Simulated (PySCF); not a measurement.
## Single-point calculation, with input and output: CHF2 (charge +1)

The run: single-point calculation of CHF2, charge +1, multiplicity 3. Method and program: UKS B3LYP-D4/def2-TZVPP (PySCF 2.14.0).

The geometry comes from this level: PBE0-D4/def2-TZVPP.

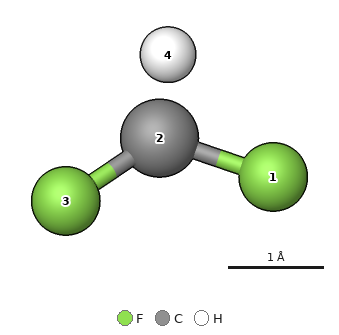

*The structure (ball-and-stick view, seen at a tilt; atoms are numbered from 1 in the order of the input).*

## The input
```python
import json, numpy as np
from pyscf import gto, scf, dft, mp, cc, lib
mol = gto.M(atom="""
F     -1.134848    -0.184438     0.025103
C     -0.020010     0.240572     0.444939
F      1.096966    -0.191925     0.038698
H     -0.011704     1.421940    -0.295001
""", basis='def2-TZVPP', charge=1, spin=2, verbose=3, max_memory=7000)
def mean_field(mol):
    mf = dft.UKS(mol, xc='b3lyp').density_fit()
    mf.grids.level = 3
    mf.disp = "d4"
    mf.conv_tol = 1e-9; mf.chkfile = None; mf.max_cycle = 100
    return mf
last = {}
def solved(mol):
    mf = mean_field(mol); mf.kernel(last.get('dm'))
    if not mf.converged: mf = mf.newton().run(mf.mo_coeff, mf.mo_occ).undo_soscf()
    for _ in range(2 if mol.verbose or not last else 0):   # follow an internal instability downhill
        mo, _, stable, _ = mf.stability(return_status=True)
        if stable: break
        mf.kernel(mf.make_rdm1(mo, mf.mo_occ))
        if not mf.converged: mf = mf.newton().run(mf.mo_coeff, mf.mo_occ).undo_soscf()
    assert mf.converged
    last['dm'] = mf.make_rdm1()
    return mf
out = {}
def energy(mol, gradient=False):
    mf = out['mf'] = solved(mol)
    e = mf.e_tot
    out.update(e=e, ref=mf.e_tot)
    if not gradient: return e
    return e, mf.nuc_grad_method().kernel()
print('Total energy: %.8f Eh' % energy(mol))
mf = out.pop('mf')
out['s2'] = mf.spin_square()[0]
out['dipole'] = mf.dip_moment(unit='Debye').tolist()
out['x'] = mol.atom_coords(unit='angstrom').tolist()
json.dump(out, open('result.json', 'w'))
```

Run on 4 threads of AMD EPYC (Zen 3), 189 GiB of memory available, shared host.

Launched with:
```bash
OMP_NUM_THREADS=4 python input.py
```

## Output
```
WARN: HOMO -0.168946745022975 >= LUMO -0.333946849330864
converged SCF energy = -237.904119605212  <S^2> = 2.0041543  2S+1 = 3.0027683
<class 'pyscf.df.df_jk.DFUKS'> wavefunction is stable in the internal stability analysis
Total energy: -237.90411961 Eh
WARN: System has nonzero charge 1; the dipole moment is origin-dependent.
Location of origin: [0. 0. 0.]
Dipole moment(X, Y, Z, Debye): -0.08158,  2.39143,  0.38301
```

## Results in brief

| quantity | value |
| --- | --- |
| outcome | converged |
| total energy | −6473.7009 eV |
| ⟨S²⟩ | 2.004 |
| SCF solution under orbital rotations | stable |
| wall time | 66 s (CPU time 3.5 min) |
| peak memory | 1.7 GiB |
